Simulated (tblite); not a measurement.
# Geometry relaxation of C5H12FNSi2 (part 1 of 2)

System: C5H12FNSi2.
Method: GFN2-xTB geometry optimisation, gas phase (tblite 0.8.0).

It belongs to a series of runs on one base structure; here: C replaced by Si.

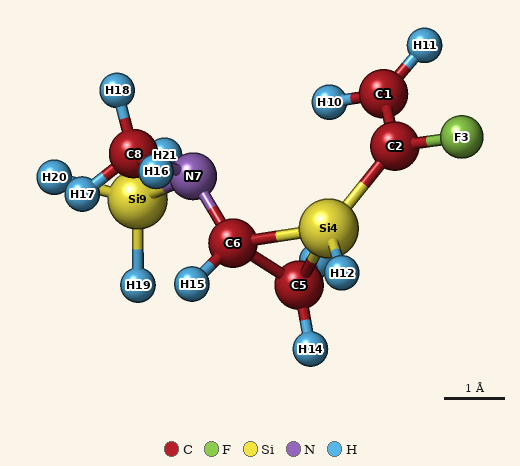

Figure 1. The structure as given in the input (ball-and-stick view, seen at a tilt; atoms are numbered from 1 in the order of the input). Bond lengths as drawn: C–C 1.35 to 1.49 Å, C–F 1.39 Å, C–H 1.09 to 1.12 Å, C–N 1.43 to 1.46 Å, C–Si 1.82 to 1.89 Å, H–Si 1.47 to 1.48 Å and N–Si 1.78 Å.

### Summary

- outcome: converged
- total energy: −758.3390 eV
- hardware: 1 CPU thread, shared host
- wall time: 2.5 s
- peak memory: 0.19 GiB

### Input
```
{"job": {"kind": "relax", "xc": "GFN2-xTB", "basis": "xTB"}, "charge": 0, "multiplicity": 1}
C      2.627000    -0.827700     0.708800
C      2.615200    -0.542800    -0.607000
F      3.757200    -0.824900    -1.338300
Si     1.205600     0.192200    -1.497900
C      0.471900     1.660300    -0.562400
C     -0.431300     0.480900    -0.700300
N     -0.821700    -0.329900     0.408700
C     -1.691000    -1.362200    -0.160200
Si    -1.843300     0.528600     1.591300
H      1.699900    -0.595100     1.275700
H      3.491600    -1.267700     1.201500
H      1.255200     0.244900    -2.968200
H      0.843700     1.866200     0.459100
H      0.400300     2.544000    -1.215500
H     -1.261300     0.636000    -1.440300
H     -1.383400    -1.522500    -1.207600
H     -2.697300    -0.870100    -0.216800
H     -1.705900    -2.285400     0.440700
H     -2.187100     1.894200     1.151800
H     -3.114600    -0.190800     1.745600
H     -1.239700     0.588800     2.931000
```

The first line tells a small driver script what to run in tblite; the rest is the geometry in Å.

Launch command:
```bash
OMP_NUM_THREADS=1 python <driver script> task.json out
```

### What the program printed
```
step      E/eV     max force
  0    -757.20734    2.346
  1    -757.42557    1.040
  2    -757.52741    0.953
  3    -757.63615    0.964
  4    -757.72496    0.721
  5    -757.79757    0.769
  6    -757.84931    0.606
  7    -757.89992    0.440
  8    -757.93771    0.431
  9    -757.97007    0.426
 10    -757.99706    0.350
 11    -758.02358    0.410
 12    -758.05008    0.406
 13    -758.07269    0.318
 14    -758.09178    0.343
 15    -758.10994    0.353
 16    -758.12633    0.332
 17    -758.14079    0.306
 18    -758.15309    0.290
 19    -758.16434    0.263
 20    -758.17614    0.202
 21    -758.18653    0.211
 22    -758.19378    0.198
 23    -758.19913    0.146
 24    -758.20436    0.184
 25    -758.21004    0.214
 26    -758.21539    0.176
 27    -758.21947    0.169
 28    -758.22280    0.160
 29    -758.22618    0.161
 30    -758.22949    0.147
 31    -758.23240    0.122
 32    -758.23490    0.148
 33    -758.23746    0.168
 34    -758.24090    0.168
 35    -758.24566    0.157
 36    -758.24965    0.154
 37    -758.25354    0.141
 38    -758.25655    0.132
 39    -758.25935    0.134
 40    -758.26263    0.128
 41    -758.26677    0.185
 42    -758.27136    0.180
 43    -758.27578    0.168
 44    -758.27988    0.160
 45    -758.28374    0.187
 46    -758.28778    0.213
 47    -758.29196    0.153
 48    -758.29604    0.126
 49    -758.29877    0.100
 50    -758.30063    0.110
 51    -758.30256    0.111
 52    -758.30428    0.116
 53    -758.30603    0.122
 54    -758.30749    0.091
 55    -758.30871    0.078
 56    -758.30967    0.067
 57    -758.31083    0.085
 58    -758.31219    0.093
 59    -758.31355    0.082
 60    -758.31470    0.081
 61    -758.31581    0.077
 62    -758.31718    0.111
 63    -758.31914    0.130
 64    -758.32166    0.107
 65    -758.32417    0.091
 66    -758.32584    0.106
 67    -758.32654    0.134
 68    -758.32782    0.071
 69    -758.32881    0.065
 70    -758.32987    0.069
 71    -758.33078    0.075
 72    -758.33164    0.090
 73    -758.33242    0.098
 74    -758.33329    0.087
 75    -758.33421    0.084
 76    -758.33492    0.070
 77    -758.33529    0.033
 78    -758.33547    0.028
 79    -758.33562    0.033
 80    -758.33585    0.042
 81    -758.33604    0.028
 82    -758.33614    0.020
 83    -758.33620    0.028
 84    -758.33627    0.023
 85    -758.33640    0.022
 86    -758.33651    0.015
 87    -758.33658    0.014
 88    -758.33662    0.014
 89    -758.33666    0.014
 90    -758.33673    0.020
 91    -758.33681    0.021
 92    -758.33687    0.017
 93    -758.33692    0.015
 94    -758.33696    0.014
 95    -758.33700    0.012
 96    -758.33704    0.012
 97    -758.33708    0.013
 98    -758.33712    0.014
 99    -758.33717    0.018
100    -758.33722    0.018
101    -758.33727    0.019
102    -758.33734    0.021
103    -758.33742    0.019
104    -758.33751    0.020
105    -758.33759    0.018
106    -758.33765    0.012
107    -758.33769    0.014
108    -758.33775    0.018
109    -758.33781    0.021
110    -758.33787    0.019
111    -758.33793    0.017
112    -758.33800    0.018
113    -758.33807    0.019
114    -758.33813    0.017
115    -758.33818    0.018
116    -758.33822    0.019
117    -758.33828    0.020
118    -758.33837    0.029
119    -758.33847    0.023
120    -758.33853    0.012
121    -758.33856    0.012
122    -758.33859    0.014
123    -758.33864    0.020
124    -758.33871    0.022
125    -758.33877    0.022
126    -758.33882    0.025
127    -758.33888    0.026
128    -758.33895    0.024
129    -758.33901    0.016
130    -758.33905    0.010
```

### Trajectory as extended XYZ (Å, eV, eV/Å), 11 of the 131 frames kept, from step=0 to step=130
```
21
Properties=species:S:1:pos:R:3:forces:R:3 step=0 energy=-757.20734
C     2.6270   -0.8277    0.7088   -0.5700   0.3220  -0.5190
C     2.6152   -0.5428   -0.6070    1.4340  -1.0960   1.4980
F     3.7572   -0.8249   -1.3383   -0.7280   0.1530   0.3130
Si    1.2056    0.1922   -1.4979    0.6180   0.1570  -1.5910
C     0.4719    1.6603   -0.5624    1.2240   0.9220   0.3690
C    -0.4313    0.4809   -0.7003   -1.5490   0.1400  -0.7210
N    -0.8217   -0.3299    0.4087   -0.9850   0.5030   0.5570
C    -1.6910   -1.3622   -0.1602   -0.6430   0.4540  -0.5200
Si   -1.8433    0.5286    1.5913    0.3570   0.4400   0.6250
H     1.6999   -0.5951    1.2757    1.0250  -0.3620  -0.4110
H     3.4916   -1.2677    1.2015   -0.4100   0.2310  -0.1140
H     1.2552    0.2449   -2.9682    0.0770   0.0290   0.3260
H     0.8437    1.8662    0.4591   -0.3300   0.0080  -0.7760
H     0.4003    2.5440   -1.2155   -0.7060  -0.4000   0.7900
H    -1.2613    0.6360   -1.4403    0.4420   0.0760   0.5700
H    -1.3834   -1.5225   -1.2076    0.0520  -0.5670   0.5380
H    -2.6973   -0.8701   -0.2168    0.3210  -1.2890  -0.3400
H    -1.7059   -2.2854    0.4407    0.0090   0.5280  -0.3410
H    -2.1871    1.8942    1.1518    0.1300  -0.2160  -0.0290
H    -3.1146   -0.1908    1.7456    0.0450   0.0640   0.0930
H    -1.2397    0.5888    2.9310    0.1870  -0.0950  -0.3170
21
Properties=species:S:1:pos:R:3:forces:R:3 step=13 energy=-758.07269
C     2.6417   -0.8684    0.7208   -0.0890   0.0540   0.0800
C     2.6204   -0.6019   -0.5738    0.0200  -0.0330   0.0300
F     3.7278   -0.9128   -1.2987   -0.0460   0.0810  -0.1840
Si    1.2410    0.2582   -1.5228   -0.1400  -0.1170  -0.1390
C     0.4721    1.6892   -0.5670   -0.0080   0.1410   0.0740
C    -0.5054    0.5396   -0.7771    0.1500  -0.0110  -0.2800
N    -1.1232   -0.1985    0.2782    0.0910   0.1700  -0.1860
C    -1.7528   -1.4139   -0.2087    0.0260   0.1230  -0.0540
Si   -1.8462    0.6189    1.6232   -0.0400  -0.0050  -0.0370
H     1.7697   -0.6694    1.3036   -0.1890   0.0860   0.1830
H     3.4978   -1.2691    1.2288    0.1070  -0.1480  -0.0370
H     1.3878    0.2604   -2.9719    0.0280   0.0340   0.0850
H     0.8822    1.8556    0.4173   -0.2070  -0.0670   0.2020
H     0.1508    2.6167   -1.0198    0.1420   0.0540  -0.0300
H    -1.2075    0.8262   -1.5711   -0.0570  -0.2120   0.1000
H    -1.2517   -1.7192   -1.1255    0.1600  -0.2010   0.0630
H    -2.8085   -1.2692   -0.4621   -0.0150   0.0030   0.0770
H    -1.6733   -2.1930    0.5473   -0.0090  -0.0310  -0.0550
H    -2.1375    1.9996    1.2562    0.0060   0.1220   0.0300
H    -3.0874   -0.0922    1.9060   -0.1390  -0.0210   0.0680
H    -1.0067    0.5601    2.8167    0.2090  -0.0220   0.0100
21
Properties=species:S:1:pos:R:3:forces:R:3 step=26 energy=-758.21539
C     2.6088   -0.8976    0.7554    0.0080   0.0160   0.0260
C     2.5487   -0.6018   -0.5335   -0.0130  -0.0360   0.0220
F     3.6140   -0.9224   -1.3216   -0.0250  -0.0510   0.0250
Si    1.2098    0.2903   -1.5061    0.0750  -0.0170   0.1280
C     0.3930    1.6979   -0.5481    0.0510  -0.0020  -0.0610
C    -0.5749    0.5752   -0.9043   -0.0930   0.0880   0.1210
N    -1.2185   -0.1228    0.1526   -0.0420  -0.0910   0.0530
C    -1.7123   -1.4323   -0.2120   -0.0040  -0.0660  -0.0750
Si   -1.7940    0.6501    1.5873   -0.0050  -0.0120   0.0220
H     1.7888   -0.6565    1.4049   -0.0420  -0.0010  -0.0320
H     3.4698   -1.3715    1.1979   -0.0130  -0.0160  -0.0460
H     1.4899    0.3345   -2.9290   -0.0030   0.0700  -0.0300
H     0.6234    1.7599    0.5073   -0.0030   0.0210  -0.0270
H     0.2084    2.6726   -0.9732   -0.0890   0.0200  -0.0460
H    -1.2563    0.8304   -1.7167   -0.0340   0.0190  -0.0800
H    -1.0901   -1.8394   -1.0102    0.1300  -0.0590   0.0400
H    -2.7417   -1.4125   -0.5896   -0.0100   0.0740   0.0570
H    -1.6709   -2.1060    0.6453   -0.0230   0.0770  -0.0450
H    -2.0864    2.0641    1.3488    0.0750  -0.0060  -0.0360
H    -3.0433    0.0005    2.0020    0.0960  -0.0330  -0.0160
H    -0.7751    0.5043    2.6421   -0.0360   0.0040   0.0000
21
Properties=species:S:1:pos:R:3:forces:R:3 step=39 energy=-758.25935
C     2.5537   -0.9364    0.7827    0.0000   0.0260  -0.0080
C     2.4830   -0.6418   -0.5066   -0.0060   0.0390   0.0060
F     3.5084   -1.0379   -1.3137   -0.0190  -0.0200   0.0340
Si    1.1994    0.3371   -1.4676   -0.0290   0.0100  -0.0450
C     0.3260    1.7467   -0.5771   -0.0880   0.0200   0.0280
C    -0.6180    0.6056   -0.9366    0.0570  -0.0620  -0.0230
N    -1.2415   -0.1074    0.1197    0.0440   0.0220  -0.0220
C    -1.6648   -1.4453   -0.2139    0.0270   0.0210  -0.0220
Si   -1.7276    0.6394    1.5943    0.0720  -0.0050  -0.0230
H     1.7639   -0.6502    1.4525    0.0060   0.0110  -0.0460
H     3.4025   -1.4576    1.1955   -0.0590  -0.0380  -0.0090
H     1.5171    0.5111   -2.8742    0.0310  -0.0350  -0.0120
H     0.4981    1.8487    0.4843    0.0480   0.0190   0.0140
H     0.1296    2.7029   -1.0384   -0.0050   0.0070  -0.0680
H    -1.2869    0.8177   -1.7769    0.0250  -0.0050   0.1040
H    -0.9306   -1.9154   -0.8712    0.1100  -0.0030  -0.0100
H    -2.6284   -1.4473   -0.7345   -0.0360  -0.0310  -0.0020
H    -1.7455   -2.0403    0.6933   -0.0760  -0.0020  -0.0270
H    -1.9296    2.0608    1.3171   -0.1010  -0.0360   0.0800
H    -2.9329   -0.0538    2.0481   -0.0270   0.0730   0.0090
H    -0.6849    0.4805    2.6228    0.0270  -0.0090   0.0400
21
Properties=species:S:1:pos:R:3:forces:R:3 step=52 energy=-758.30428
C     2.4354   -0.9582    0.7899    0.0040   0.0000  -0.0330
C     2.4091   -0.6427   -0.4959   -0.0360   0.0190  -0.0270
F     3.3686   -1.1797   -1.3039   -0.0140   0.0130   0.0200
Si    1.2127    0.4258   -1.4732    0.0040   0.0430  -0.0030
C     0.2607    1.8215   -0.6318    0.1150   0.0140  -0.0100
C    -0.6100    0.6113   -0.9320    0.0000  -0.0050  -0.0240
N    -1.1714   -0.1215    0.1460   -0.0200  -0.0340  -0.0060
C    -1.5703   -1.4575   -0.2219    0.0080  -0.0550  -0.0020
Si   -1.6291    0.6018    1.6419   -0.0460  -0.0060   0.0070
H     1.6998   -0.5654    1.4660    0.0020  -0.0040  -0.0330
H     3.1939   -1.6159    1.1818   -0.0260   0.0160   0.0550
H     1.5968    0.6214   -2.8621   -0.0290  -0.0640   0.0240
H     0.4284    2.0334    0.4130    0.0110  -0.0310   0.0180
H     0.0193    2.7170   -1.1872   -0.0070  -0.0020   0.0180
H    -1.3158    0.7683   -1.7480   -0.0550  -0.0100  -0.0390
H    -0.7271   -1.9984   -0.6667    0.0510   0.0650  -0.0080
H    -2.3852   -1.4469   -0.9574    0.0270   0.0180   0.0170
H    -1.8996   -2.0107    0.6542   -0.0320   0.0690   0.0130
H    -1.9102    2.0187    1.4248    0.0190   0.0280   0.0060
H    -2.8522   -0.0453    2.1161    0.0210  -0.0710   0.0130
H    -0.5627    0.4399    2.6460    0.0020  -0.0040  -0.0070
```

Hardware used: one thread of AMD EPYC 7R43. The machine was shared with other jobs.
